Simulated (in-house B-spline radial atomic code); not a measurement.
**Many-body perturbation calculation for Ac⁺**

- system: Ac⁺, core [Rn] 7s2.
- method: relativistic RPA (time-dependent Dirac-Hartree-Fock) and second-order many-body perturbation theory, no-pair Dirac-Coulomb, closed shell, B-spline basis (in-house B-spline radial atomic code)

## Input file
```
basis_form = 2
Z = 89
core_configuration = [Rn] 7s2
rms_radius = 5.669742287528599
mass_number = 227
speed_of_light = 137.035999084
box_radius = 25.846
lmax = 7
intervals = 65
virtual_cutoff = 198025.0
```

Hardware: 1 CPU thread, shared host.

The run was one of a batch that the task file lists, launched with:
```bash
python <driver script> task.json out
```

The program writes its results to a structured record and prints no log; tables and figures of this report are taken from that record.

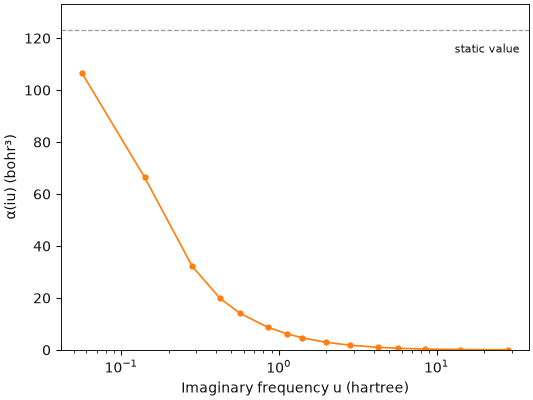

**Figure 1.** Dipole polarisability at imaginary frequency of Ac⁺, [Rn] 7s². Relativistic RPA on Dirac–Hartree–Fock, no-pair Dirac–Coulomb, finite nucleus, computed with a B-spline radial code. The static dipole polarisability is 123 bohr³; α(iu) falls to half of it near u = 0.16 hartree. The Casimir–Polder integral gives C₆ = 1850 hartree bohr⁶ for two such species.

## Key numbers

- outcome: converged
- wall time: 32 s

## Remarks

To bear in mind: RPA unstable for a multipole; RPA puts the weak triplet-like excitations of an outer s2 shell too low.
